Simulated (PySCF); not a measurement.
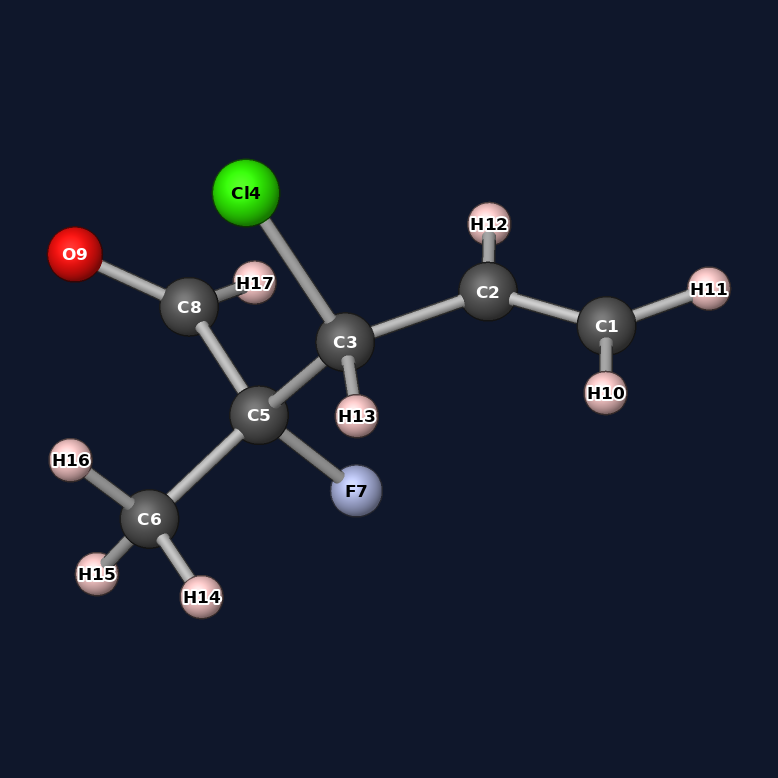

The questions are on isotropic NMR shieldings of the H atoms. Geometry: an image of a reaction path computed with GFN2-xTB, not a minimum. Level of theory: GIAO PBE0/pcSseg-1 NMR shielding, non-relativistic, gas phase (PySCF 2.14.0).

> Which H atom is the most shielded (lowest chemical shift)?

H14 (30.57 ppm).

> Which H atom is the least shielded (highest chemical shift)?

H17 (21.42 ppm).

> How wide is the range of H shifts?

9.15 ppm.

List the isotropic NMR shieldings of the H atoms.

| atom | σ (ppm) |
| --- | --- |
| H10 | 26.02 |
| H11 | 26.09 |
| H12 | 25.58 |
| H13 | 27.58 |
| H14 | 30.57 |
| H15 | 30.31 |
| H16 | 29.59 |
| H17 | 21.42 |

Timing: the PBE0/pcSseg-1 NMR shielding run behind this (17 atoms in its input) took 25 s (wall time) on one thread (processor not recorded).
